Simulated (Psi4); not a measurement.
**DSD-PBEP86/def2-SVPD (core potential, density fitting for correlation) run of CH2ClI (chloroiodomethane)**

Aim: the vertical ionisation energy of CH2ClI (chloroiodomethane) at DSD-PBEP86/def2-SVPD (core potential, density fitting for correlation), from 2 runs. 

Program for the calculation: Psi4 1.11.

## Step 1: The structure to begin with

The species is CH2ClI (5 atoms), meant as a singlet with charge 0. As SMILES, `ClCI`. The shape is that of a PBE0-D4/def2-TZVP optimisation.

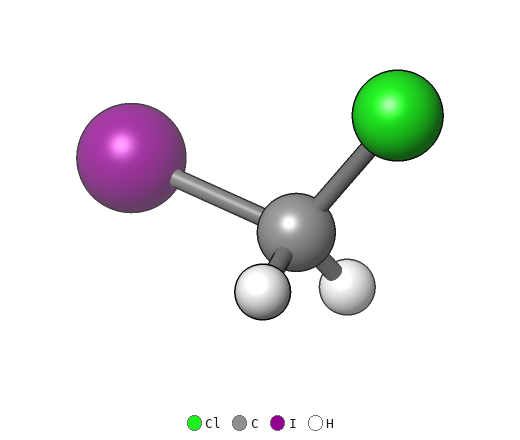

The structure, seen from a chosen angle (chlorine green, carbon grey, iodine purple, hydrogen white).

## Step 2: The energy at DSD-PBEP86/def2-SVPD (core potential, density fitting for correlation)

File job.in:

```
memory 2200 MB

molecule {
  0 1
  Cl    -1.482060     0.193760     0.868050
  C     -0.060630     0.102140    -0.155090
  I      1.553870    -1.000400     0.702870
  H      0.310770     1.105040    -0.335830
  H     -0.321930    -0.400540    -1.080000
  units angstrom
  symmetry c1
  no_reorient
  no_com
}

set {
  basis                def2-SVPD
  reference            rks
  puream               true
  e_convergence        1e-09
  d_convergence        1e-08
  scf_type             pk
  dft_radial_points    99
  dft_spherical_points 590
  num_frozen_docc      10
}

energy_value, wavefunction = energy("dsd-pbep86", return_wfn=True)
print_variables()
```

On the command line:

```console
$ psi4 job.in job.out -n 1
```

job.out:

```text
[...]
    !!!  WARNING: ECP capability is in beta. Please check occupations closely.  !!!
[...]
  Running in c1 symmetry.
[...]
  Nuclear repulsion =  160.591348916406702
[...]
  Multiplicity = 1
[...]
  Nalpha       = 25
  Nbeta        = 25
[...]
    Number of basis functions: 98
[...]
   @RKS iter   1:  -795.56906039900059   -2.10584e+00   7.48167e-03 ADIIS/DIIS
[...]
   @RKS iter  12:  -795.90127771943844   -1.03455e-11   5.39431e-09 DIIS
[...]
    Orbital Energies [Eh]
    ---------------------
    Doubly Occupied:
       1A   -103.671580     2A    -10.985171     3A    -10.204680
       4A     -7.777741     5A     -7.771777     6A     -7.771596
       7A     -7.439796     8A     -5.356687     9A     -5.342864
      10A     -5.342624    11A     -2.175990    12A     -2.170607
      13A     -2.170381    14A     -2.157191    15A     -2.157189
      16A     -1.073770    17A     -0.893385    18A     -0.781722
      19A     -0.610984    20A     -0.556915    21A     -0.503091
      22A     -0.418535    23A     -0.399296    24A     -0.346620
      25A     -0.346099
[...]
  @RKS Final Energy:  -795.90127771943844
   => Energetics <=
    Nuclear Repulsion Energy =            160.5913489164067016
    One-Electron Energy =               -1524.7155514482647050
    Two-Electron Energy =                 584.4076897433237718
    DFT Exchange-Correlation Energy =     -16.1847649309042438
    Empirical Dispersion Energy =           0.0000000000000000
    VV10 Nonlocal Energy =                  0.0000000000000000
    Total Energy =                       -795.9012777194384398
[...]
 Multipole Moments:
 ------------------------------------------------------------------------------------
     Multipole            Electronic (a.u.)      Nuclear  (a.u.)        Total (a.u.)
 ------------------------------------------------------------------------------------
 L = 1.  Multiply by 2.5417464519 to convert [e a0] to [Debye]
 Dipole X            :        -24.9814096           25.0894969            0.1080873
 Dipole Y            :         38.7697728          -38.5480319            0.2217409
 Dipole Z            :        -57.1987189           56.6582033           -0.5405156
 Magnitude           :                                                    0.5941456
[...]
```

Run time: 13 s. Hardware: 1 thread of AMD EPYC 7R43 (Zen 3), shared host; peak memory 1.1 GiB.

## Step 3: The doublet cation

File job.inp:

```
memory 2200 MB

molecule molecule1 {
  1 2
  Cl
  C 1 r2
  I 2 r3 1 a3
  H 2 r4 1 a4 3 d4
  H 2 r5 4 a5 1 d5

  r2 = 1.75376
  r3 = 2.135018
  a3 = 113.91884
  r4 = 1.084626
  a4 = 109.05317
  d4 = -118.92271
  r5 = 1.084631
  a5 = 111.64966
  d5 = 120.57452
  units angstrom
  symmetry c1
}

set globals {
  reference            uks
  puream               true
  e_convergence        1e-09
  d_convergence        1e-08
  scf_type             pk
  dft_radial_points    99
  dft_spherical_points 590
  num_frozen_docc      10
  maxiter              100
}

energy_value, wavefunction = energy("dsd-pbep86/def2-SVPD", return_wfn=True)
```

On the command line:

```console
$ psi4 job.inp job.out -n 1
```

job.out:

```text
[...]
    !!!  WARNING: ECP capability is in beta. Please check occupations closely.  !!!
[...]
  Running in c1 symmetry.
[...]
  Nuclear repulsion =  160.591316158324560
[...]
  Multiplicity = 2
[...]
  Nalpha       = 25
  Nbeta        = 24
[...]
    Number of basis functions: 98
[...]
   @UKS iter   1:  -795.02125291806885   -1.52580e+00   8.62636e-03 ADIIS/DIIS
[...]
   @UKS iter  17:  -795.54755910497931   -6.13909e-12   8.48118e-09 DIIS
[...]
   @S^2 Observed:                7.572177274E-01
[...]
    Orbital Energies [Eh]
    ---------------------
    Alpha Occupied:
       1A   -103.856440     2A    -11.201463     3A    -10.388758
       4A     -7.962132     5A     -7.955421     6A     -7.955076
       7A     -7.750070     8A     -5.669990     9A     -5.657476
      10A     -5.644295    11A     -2.487894    12A     -2.486268
      13A     -2.473875    14A     -2.465713    15A     -2.463790
      16A     -1.270677    17A     -1.162119    18A     -1.019803
      19A     -0.824985    20A     -0.756207    21A     -0.729545
      22A     -0.671775    23A     -0.623483    24A     -0.595956
      25A     -0.591082
    Alpha Virtual:
[...]
  @UKS Final Energy:  -795.54755910497931
   => Energetics <=
    Nuclear Repulsion Energy =            160.5913161583245596
    One-Electron Energy =               -1512.4394603959040069
    Two-Electron Energy =                 572.3977927280276390
    DFT Exchange-Correlation Energy =     -16.0972075954276050
    Empirical Dispersion Energy =           0.0000000000000000
    VV10 Nonlocal Energy =                  0.0000000000000000
    Total Energy =                       -795.5475591049793138
[...]
 Multipole Moments:
 ------------------------------------------------------------------------------------
     Multipole            Electronic (a.u.)      Nuclear  (a.u.)        Total (a.u.)
 ------------------------------------------------------------------------------------
 L = 1.  Multiply by 2.5417464519 to convert [e a0] to [Debye]
 Dipole X            :         -0.0000166            0.0000117           -0.0000049
 Dipole Y            :        -41.8653185           42.1834846            0.3181661
 Dipole Z            :         41.3099917          -40.5576422            0.7523495
 Magnitude           :                                                    0.8168595
[...]
```

Wall time 24 s (1 thread of AMD EPYC 7R43 (Zen 3), shared host); peak memory 1.1 GiB.

## Step 4: Results

At DSD-PBEP86/def2-SVPD (core potential, density fitting for correlation), 10 core orbitals frozen:

| quantity | value |
| --- | --- |
| singlet CH2ClI: total energy | -796.12625 Eh |
| singlet CH2ClI: HOMO energy (SCF part's orbitals) | -9.42 eV |
| singlet CH2ClI: LUMO energy (SCF part's orbitals) | 0.32 eV |
| singlet CH2ClI: HOMO–LUMO gap (SCF part's orbitals) | 9.74 eV |
| doublet cation: total energy | -795.75846 Eh |
| doublet cation: HOMO energy (SCF part's orbitals) (highest over α and β) | -15.95 eV |
| doublet cation: LUMO energy (SCF part's orbitals) (lowest over α and β) | -9.85 eV |
| doublet cation: ⟨S²⟩ | 0.757 |
| vertical ionisation energy (to the doublet cation) | 10.008 eV |

**Reading.** Removing an electron at fixed nuclei costs 10.01 eV (966 kJ/mol). −ε(HOMO) before ionisation, 9.42 eV, is 0.59 eV below this ionisation energy.
